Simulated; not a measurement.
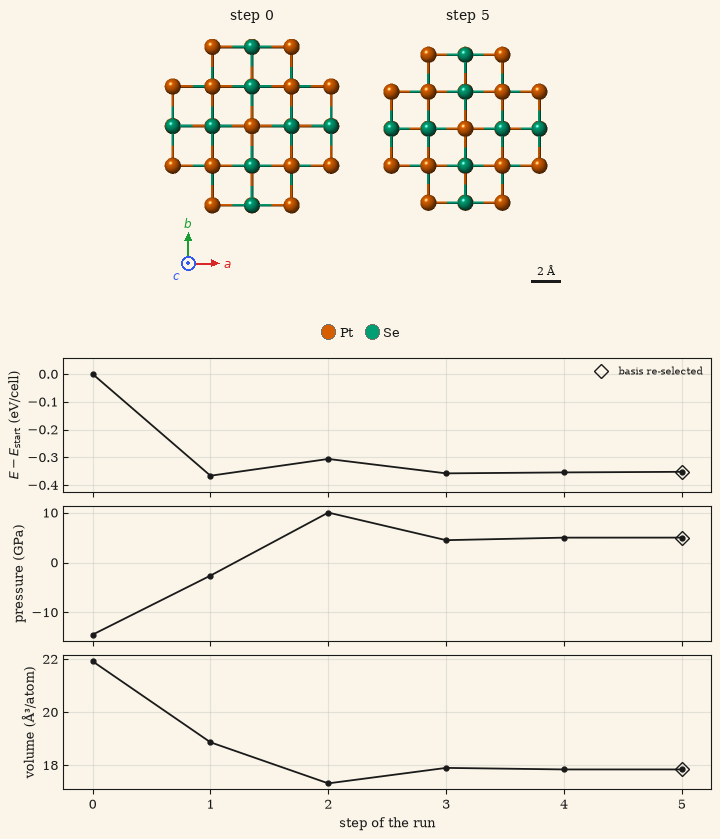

First and last geometry of a relaxation of crystalline PtSe (a generated structure, set up in Fm-3m), with the history of the run. Style: ball-and-stick. Shown: the conventional cell (4 times the calculation's cell), along the c axis. Lengths and directions refer to the drawn axes.

The run lets cell and atoms move.

Theory: Kohn-Sham DFT of a periodic cell, PBE, built-in PAW.

Input file:
```yaml
crystal:
  lattice:
    - [0.0, 2.79841113, 2.79841113]
    - [2.79841113, 0.0, 2.79841113]
    - [2.79841113, 2.79841113, 0.0]
  atoms:
    - { symbol: Pt, position: [0.5, 0.5, 0.5] }
    - { symbol: Se, position: [0.0, 0.0, 0.0] }
hamiltonian:
  xc: pbe
  pseudopotentials: { kind: paw }
kpoints:
  mp_grid: { grid: [8, 8, 8] }
scf:
  occupations: { method: fermi_dirac, width: 0.05 }
output:
  forces: true
  stress: true
  eigenvalues: true
relax:
  f_tol: 0.01
  max_steps: 40
  cell: { stress_tol: 0.05, p_target: 5.0 }
```

Launched with:
```bash
dft run input.yaml --threads 2 --pin off --max-ram 5632MiB --backend cpu --events-out ev --progress --plain --runs-dir out
```

**Did the run converge, and what did it change?**

It converged. The atoms keep their places relative to the cell (all moves are under 0.005 Å). Cell: a = b = c 5.597 → 5.226 Å (−6.6 %). Volume −18.6 %. Near-neighbour distances that change, for instance: Pt–Se 2.798 → 2.613 Å. The space group stays Fm-3m (No. 225). After 4 accepted moves (5 points after the start) the energy has fallen by 0.352 eV per cell of the calculation. With the target pressure of 5 GPa, the enthalpy E + pV changes by −0.607 eV per cell of the calculation. All forces vanish by symmetry, so only the cell relaxes. Pressure: −14.48 GPa at the start and 5.00 GPa at the end. At 1 point the geometry stayed and the basis and grid were re-selected for the new cell (energy shift of 2.1 meV per cell of the calculation at most each time).

| step | E − E(0), meV/atom | pressure, GPa | volume, Å³/atom | note |
| --- | --- | --- | --- | --- |
| 0 | 0.00 | -14.48 | 21.915 |  |
| 1 | -183.17 | -2.63 | 18.863 |  |
| 2 | -152.97 | 10.03 | 17.316 |  |
| 3 | -178.92 | 4.49 | 17.899 |  |
| 4 | -177.20 | 4.99 | 17.840 |  |
| 5 | -176.14 | 5.00 | 17.840 | same geometry, new basis |

Run time: the PBE cell relaxation behind this (2 atoms in its input) needed 7.2 s of wall time on 2 threads of Intel Xeon Platinum 8375C (Ice Lake), with a peak memory of 0.4 GiB. The host was shared, so the time is rough. The program was a development build.
